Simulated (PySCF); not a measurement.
# Excited-state calculation, with input and output: C$_{10}$H$_{17}$CuN$_{2}$O

System: C$_{10}$H$_{17}$CuN$_{2}$O (Cu(acnac)(CNtBu)).
Method: TDDFT CAM-B3LYP/def2-SVPD, vertical, gas phase, core orbitals frozen in the response (PySCF 2.14.0).

The geometry comes from this level: PBE0-D3(BJ)/def2-SVP. It belongs to a series of runs on one base structure; here: donor: vtms to CNtBu.

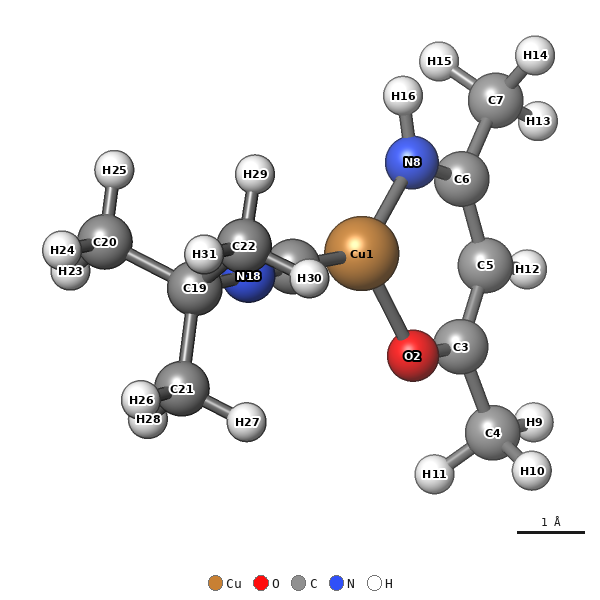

The input geometry (ball-and-stick view, seen at a tilt; atoms are numbered from 1 in the order of the input). Sticks mark near contacts.

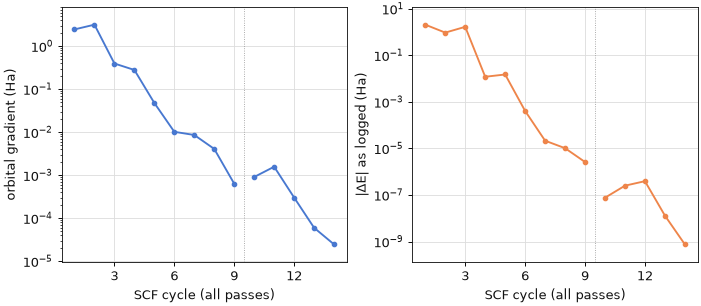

Convergence of the self-consistent field: orbital gradient and size of the energy change against the SCF cycle. The dotted line marks the change from a coarse to the final integration grid. The first 9 cycles use a coarse grid, the final grid takes over at cycle 10, and the field converges after 14 cycles in all.

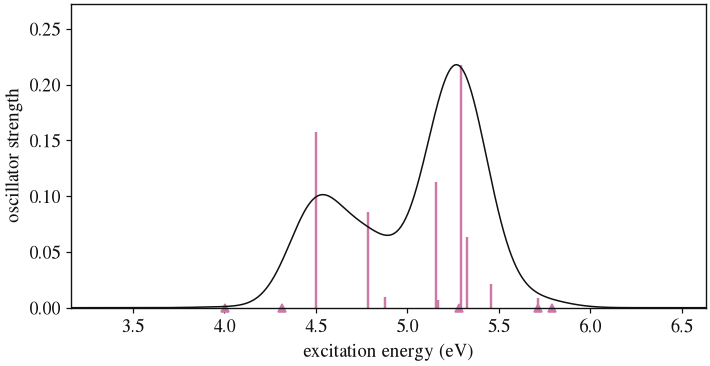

Computed excitations as sticks (degenerate states added up, dark ones marked on the axis), with a Gaussian envelope of 0.35 eV full width at half maximum, scaled to the tallest. Of the 15 states the lowest lies at 4.00 eV (f = 0.001); the strongest line is at 5.29 eV, or 234 nm (f = 0.218).

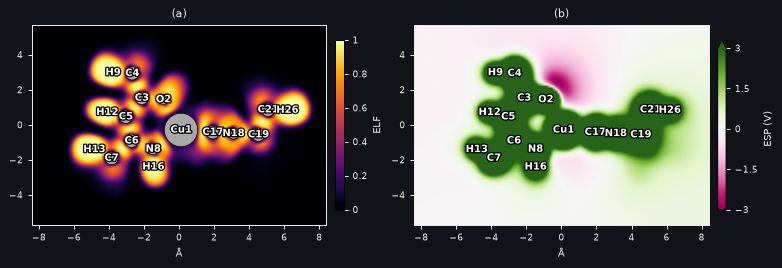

(a) ELF; (b) molecular electrostatic potential on the plane of atoms N8, Cu1 and C17. Grey discs, where drawn, cover atomic cores. C–N (1.17 Å): the ELF peaks at about 0.85 between the atoms (a multiple bond by its length, whose ELF region spreads away from the axis). C–O (1.26 Å): the ELF peaks at about 0.90 between the atoms; a multiple bond by its length, whose ELF region spreads away from the axis. C–Cu (1.82 Å): the ELF peaks at about 0.90 in the valence shell of C, 0.6 Å from its nucleus, and is about 0.20 at the midpoint. Cu–N (1.94 Å): the ELF peaks at about 0.95 in the valence shell of N, 0.6 Å from its nucleus, and is about 0.20 at the midpoint.

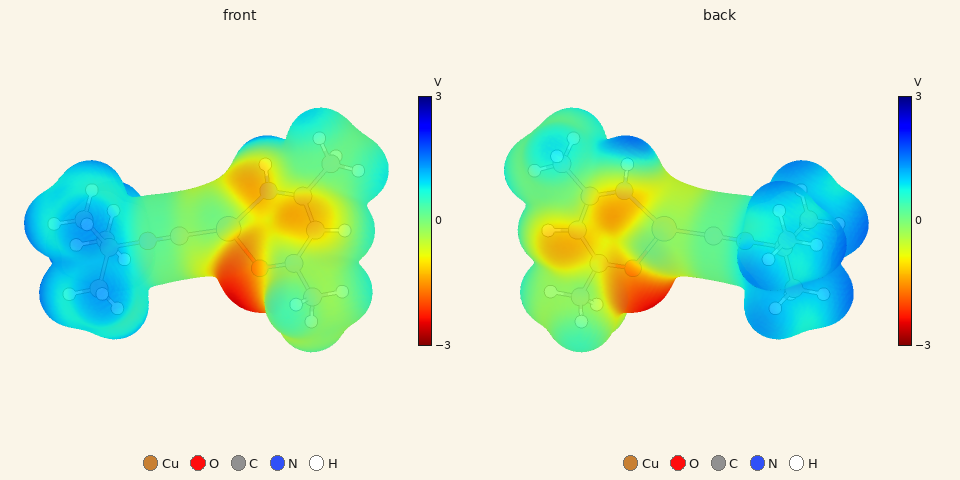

The electrostatic potential painted on the density surface at 0.004 e/bohr³, seen at a tilt and from behind; red is negative and blue positive. Its dipole moment is 5.59 D.

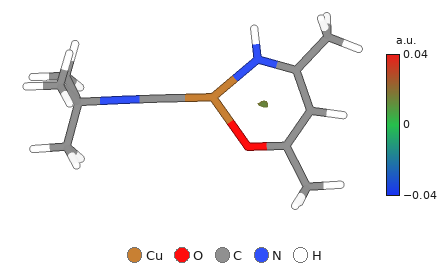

Non-covalent interaction (NCI) plot: the surface where the reduced density gradient is 0.4, for densities under 0.05 a.u., coloured by sign(λ₂)ρ; seen face on.

The input and output of the run follow.

## The input
```
{"job": {"kind": "uv", "xc": "CAM-B3LYP", "basis": "def2-SVPD", "ip": false, "nstates": 15}, "charge": 0, "multiplicity": 1}
Cu     0.153124     0.775082     0.013816
O      2.122425     1.071338     0.033784
C      2.658544     2.213910     0.049398
C      4.169417     2.221517     0.057406
C      1.986062     3.449164     0.060310
C      0.586327     3.635503     0.054066
C      0.073439     5.055752     0.066437
N     -0.296262     2.658937     0.034837
H      4.599561     3.231597     0.068350
H      4.527021     1.664473     0.937343
H      4.535393     1.680967    -0.829377
H      2.601303     4.349178     0.075243
H      0.884958     5.793003     0.109762
H     -0.586044     5.214317     0.934853
H     -0.523292     5.251076    -0.839241
H     -1.249014     3.013317     0.034205
C     -0.621612    -0.874896    -0.016587
N     -1.106382    -1.941459    -0.037128
C     -1.684505    -3.248640    -0.056045
C     -2.600485    -3.347362    -1.278308
C     -0.550709    -4.273142    -0.143253
C     -2.484130    -3.432526     1.235798
H     -2.031812    -3.184760    -2.205136
H     -3.057947    -4.346578    -1.318502
H     -3.402506    -2.597376    -1.225277
H     -0.969083    -5.290099    -0.155765
H      0.123724    -4.180980     0.720008
H      0.036856    -4.124229    -1.060466
H     -3.281028    -2.678769     1.310680
H     -1.830615    -3.337741     2.114819
H     -2.944126    -4.431293     1.247451
```

The first line tells a small driver script what to run in PySCF; the rest is the geometry in Å.

Launch command:
```bash
OMP_NUM_THREADS=2 python <driver script> task.json out
```

## Output
```
coarse grid: 116688 points
cycle   1  E = -2215.0300737447  dE =  2.080e+00  |g| = 2.451e+00  |ddm| = 2.096e+01
cycle   2  E = -2214.0818789092  dE =  9.482e-01  |g| = 3.158e+00  |ddm| = 8.202e+01
cycle   3  E = -2215.7604677173  dE = -1.679e+00  |g| = 3.952e-01  |ddm| = 7.528e+01
cycle   4  E = -2215.7724873287  dE = -1.202e-02  |g| = 2.798e-01  |ddm| = 1.798e+00
cycle   5  E = -2215.7875394963  dE = -1.505e-02  |g| = 4.774e-02  |ddm| = 5.749e-01
cycle   6  E = -2215.7879477426  dE = -4.082e-04  |g| = 1.021e-02  |ddm| = 3.452e-01
cycle   7  E = -2215.7879692659  dE = -2.152e-05  |g| = 8.619e-03  |ddm| = 9.552e-02
cycle   8  E = -2215.7879795273  dE = -1.026e-05  |g| = 4.085e-03  |ddm| = 5.560e-02
cycle   9  E = -2215.7879821387  dE = -2.611e-06  |g| = 6.339e-04  |ddm| = 4.485e-02
final grid: 249640 points
cycle  10  E = -2215.7879191524  dE = -7.635e-08  |g| = 9.107e-04  |ddm| = 1.798e-02
cycle  11  E = -2215.7879189013  dE =  2.511e-07  |g| = 1.576e-03  |ddm| = 9.849e-03
cycle  12  E = -2215.7879192938  dE = -3.925e-07  |g| = 3.024e-04  |ddm| = 8.666e-03
cycle  13  E = -2215.7879193068  dE = -1.301e-08  |g| = 6.003e-05  |ddm| = 2.004e-03
cycle  14  E = -2215.7879193076  dE = -7.522e-10  |g| = 2.466e-05  |ddm| = 3.355e-04
converged SCF energy = -2215.7879193076

Static polarisability (au): isotropic 172.354, principal 118.527 172.966 225.570

Singlet excitations
state   eV       nm        f      main configurations
  1   4.0037    309.7   0.00125   H-1->L 0.89
  2   4.3152    287.3   0.00043   H-1->L+2 0.91
  3   4.5032    275.3   0.15736   H->L 0.59, H->L+2 0.24
  4   4.7869    259.0   0.08547   H->L+2 0.46, H-1->L+3 0.29, H-5->L 0.10
  5   4.8792    254.1   0.00973   H-2->L 0.81, H-2->L+2 0.10
  6   5.1579    240.4   0.11228   H-2->L+3 0.43, H->L 0.12, H-1->L+3 0.11
  7   5.1690    239.9   0.00715   H->L+3 0.68, H-5->L+3 0.15
  8   5.2844    234.6   0.00134   H->L+4 0.66, H->L+1 0.12
  9   5.2925    234.3   0.21780   H-1->L+3 0.22, H->L 0.20, H-2->L+3 0.19
 10   5.3259    232.8   0.04537   H-3->L 0.51, H-2->L+3 0.17, H-3->L+2 0.08
 11   5.3285    232.7   0.01838   H-4->L 0.64, H-4->L+2 0.09
 12   5.4608    227.0   0.02114   H-1->L+1 0.47, H-1->L+4 0.30
 13   5.7129    217.0   0.00186   H-3->L+3 0.62, H-2->L+2 0.12
 14   5.7180    216.8   0.00884   H-4->L+3 0.74
 15   5.7903    214.1   0.00095   H-2->L+2 0.72, H-3->L+3 0.11, H-2->L 0.09

Triplet excitations (Tamm-Dancoff, eV): 3.1116 3.8628 4.0469 4.0987
```

## Summary

```tsv
quantity	value
outcome	converged
total energy	−2215.787919 hartree
HOMO	−6.58 eV
LUMO	0.67 eV
dipole moment	5.59 D
mean polarisability	172.35 a.u.
lowest singlet excitation	4.00 eV
hardware	2 CPU threads, shared host
wall time	13 min (CPU time 25 min)
peak memory	4.3 GiB
```

Hardware used: 2 threads of Intel Xeon Platinum 8259CL. The machine was shared with other jobs.
